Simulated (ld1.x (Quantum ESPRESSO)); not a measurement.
# A TM potential for Te, from input to tests

Task: generate the file, and judge it by its errors in other configurations, its logarithmic derivatives, its ghosts and its cutoff.

The numbers are computed with ld1.x (Quantum ESPRESSO) 7.5 (LDA (PW92), scalar-relativistic, spin-unpolarised reference atom).

## (1) Starting point

Typed settings, in words:

```
element                 : tellurium (Te, Z = 52)
type                    : norm-conserving Troullier–Martins (Kleinman–Bylander form)
frozen core             : [Kr] 4d10
valence charge          : 6
reference configuration : 5s2 5p4
partial waves           : 5s (bound): rc 1.60 bohr; 5p (bound): rc 1.75 bohr; 5d channel at 0.4 Ry: rc 1.60 bohr
local potential         : all-electron potential smoothed inside 1.25 bohr (lloc = -1)
core correction         : Bessel-smoothed model core inside 1.00 bohr
```

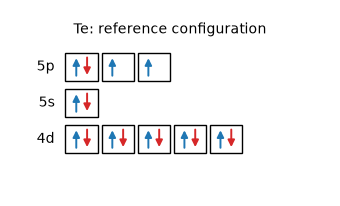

The outer shells as boxes. The arrows follow Hund's rule for the drawing; the calculation itself is spin-unpolarised.

The nodes and maxima of the atom's own shells, from an earlier all-electron run, set the scale for the radii.

All-electron outer shells of the reference configuration (LDA (PW92), scalar-relativistic, ld1.x):

| shell | level (eV) | outermost node (bohr) | outermost maximum (bohr) |
| --- | --- | --- | --- |
| 4p | -114.20 | 0.38 | 0.74 |
| 4d | -41.70 | 0.36 | 0.81 |
| 5s | -15.36 | 0.91 | 1.77 |
| 5p | -6.11 | 1.00 | 2.17 |

## (2) The generation run

The input, Te.in:

```
 &input
   title='Te', zed=52., rel=1, dft='PW', iswitch=3,
   config='[Kr] 4d10 5s2 5p4 5d-2',
   nld=3, rlderiv=1.90, eminld=-3.0, emaxld=5.0, deld=0.02
 /
 &inputp
   pseudotype=2, tm=.true., lloc=-1, rcloc=1.25,
   nlcc=.true., new_core_ps=.true., rcore=1.00,
   file_pseudopw='Te.UPF', file_wfcaegen='ae.wfc', file_wfcncgen='nc.wfc', file_beta='beta', file_chi='chi'
 /
3
5S  1  0   2.00   0.00  1.60  1.60  0.0
5P  2  1   4.00   0.00  1.75  1.75  0.0
5D  3  2  -2.00   0.40  1.60  1.60  0.0
 &test
   configts(1)='5s2 5p4'
 /
```

On the command line:

```sh
ld1.x < Te.in > Te.out
```

What the program wrote to Te.out (without the banner and most projector matrices):

```text
     Program LD1 v.7.5
     --------------------------- All-electron run ----------------------------

     Te
     scalar relativistic calculation

     atomic number is 52.00
     dft =PW   lsd =0 sic =0 latt =0  beta=0.20 tr2=1.0E-14
     Exchange-correlation= PW
                           (   1   4   0   0   0   0   0)
     mesh =1245 r(mesh) =  99.36066 a.u. xmin = -7.00 dx = 0.01250
     1 Ry =  13.60569312 eV, c = 137.03599908

     n l     nl                  e(Ry)          e(Ha)          e(eV)
     1 0     1S 1( 2.00)     -2322.0749     -1161.0374    -31593.4379
     2 0     2S 1( 2.00)      -356.1607      -178.0804     -4845.8134
     2 1     2P 1( 6.00)      -319.9065      -159.9533     -4352.5498
     3 0     3S 1( 2.00)       -70.8393       -35.4197      -963.8184
     3 1     3P 1( 6.00)       -59.0535       -29.5268      -803.4642
     4 0     4S 1( 2.00)       -12.0534        -6.0267      -163.9953
     4 1     4P 1( 6.00)        -8.3933        -4.1967      -114.1969
     3 2     3D 1(10.00)       -41.1810       -20.5905      -560.2962
     4 2     4D 1(10.00)        -3.0649        -1.5325       -41.7006
     5 0     5S 1( 2.00)        -1.1288        -0.5644       -15.3576
     5 1     5P 1( 4.00)        -0.4492        -0.2246        -6.1111

     final scf error:  9.6E-15 reached in  36 iterations

     Etot =  -13577.696645 Ry,   -6788.848323 Ha, -184733.973871 eV

     Ekin =   14222.642565 Ry,    7111.321283 Ha,  193508.910144 eV
     Encl =  -32856.295653 Ry,  -16428.147827 Ha, -447032.675818 eV
     Eh   =    5395.634599 Ry,    2697.817299 Ha,   73411.348555 eV
     Exc  =    -339.678156 Ry,    -169.839078 Ha,   -4621.556751 eV

     normalization and overlap integrals

     s(1S/1S) =  1.000000  <r> =   0.0278  <r2> =    0.0010  r(max) =   0.0181
     s(2S/2S) =  1.000000  <r> =   0.1200  <r2> =    0.0170  r(max) =   0.1014
     s(2P/2P) =  1.000000  <r> =   0.1048  <r2> =    0.0134  r(max) =   0.0810
     s(3S/3S) =  1.000000  <r> =   0.3226  <r2> =    0.1190  r(max) =   0.2934
     s(3P/3P) =  1.000000  <r> =   0.3206  <r2> =    0.1192  r(max) =   0.2861
     s(4S/4S) =  1.000000  <r> =   0.7647  <r2> =    0.6613  r(max) =   0.7038
     s(4P/4P) =  1.000000  <r> =   0.8213  <r2> =    0.7700  r(max) =   0.7399
     s(3D/3D) =  1.000000  <r> =   0.2970  <r2> =    0.1045  r(max) =   0.2372
     s(4D/4D) =  1.000000  <r> =   0.9732  <r2> =    1.1146  r(max) =   0.8076
     s(5S/5S) =  1.000000  <r> =   2.0760  <r2> =    4.9007  r(max) =   1.7749
     s(5P/5P) =  1.000000  <r> =   2.6628  <r2> =    8.2316  r(max) =   2.1679

     ------------------------ End of All-electron run ------------------------

     --------------------- Generating NC pseudopotential ---------------------

      Generating local potential from pseudized AE potential:
      Matching radius rcloc =   1.2500

      Local pseudo, rcloc= 1.251 Estimated cut-off energy=    15.93 Ry

      Computing core charge for nlcc:

       r > 1.01 : true rho core
      Core charge pseudized with two Bessel functions
      Integrated core pseudo-charge :  25.32

      Wfc   5S  rcut= 1.606  Using Troullier-Martins method

      Wfc   5P  rcut= 1.731  Using Troullier-Martins method

      Wfc   5D  rcut= 1.606  Using Troullier-Martins method

     ------------------- End of pseudopotential generation -------------------

     [... the all-electron block is printed once more ...]


     Computing logarithmic derivative in   1.90128
     Computing logarithmic derivative in   1.90128
     Computing the partial wave expansion
     R is outside the sphere for l=    0 j= 0.00
     R is outside the sphere for l=    1 j= 0.00
     R is outside the sphere for l=    2 j= 0.00

     ---------------------- Testing the pseudopotential ----------------------

     Te
     scalar relativistic calculation

     atomic number is 52.00   valence charge is  6.00
     dft =PW   lsd =0 sic =0 latt =0  beta=0.20 tr2=1.0E-14
     mesh =1245 r(mesh) =  99.36066 xmin = -7.00 dx = 0.01250

     n l     nl             e AE (Ry)        e PS (Ry)    De AE-PS (Ry)
     1 0     5S   1( 2.00)       -1.12876       -1.12877        0.00000
     2 1     5P   1( 4.00)       -0.44916       -0.44915       -0.00001

     eps = 9.5E-16  iter =  4

     Etot =  -13577.696645 Ry,   -6788.848323 Ha, -184733.973871 eV
     Etotps =   -79.822998 Ry,     -39.911499 Ha,   -1086.047210 eV

     Ekin =       4.611596 Ry,       2.305798 Ha,      62.743961 eV
     Encl =     -34.899977 Ry,     -17.449989 Ha,    -474.838381 eV
     Ehrt =      13.180557 Ry,       6.590279 Ha,     179.330615 eV
     Ecxc =     -67.932076 Ry,     -33.966038 Ha,    -924.262982 eV
     (Ecc =     -63.289894 Ry,     -31.644947 Ha,    -861.102869 eV)
     Epseu=       5.216903 Ry,       2.608451 Ha,      70.979577 eV

     ---------------------- End of pseudopotential test ----------------------
```

It took 1.9 s on 1 thread of Neoverse-V1, shared host. (Generation and the later configuration tests together.)

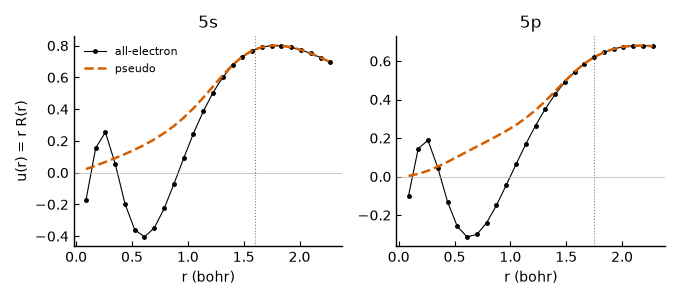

All-electron and pseudo partial waves (5s, 5p), with the matching radii dotted. The curves join 26 sampled radii, too few to resolve the innermost nodes.

(Continued in part 2 of 2.)
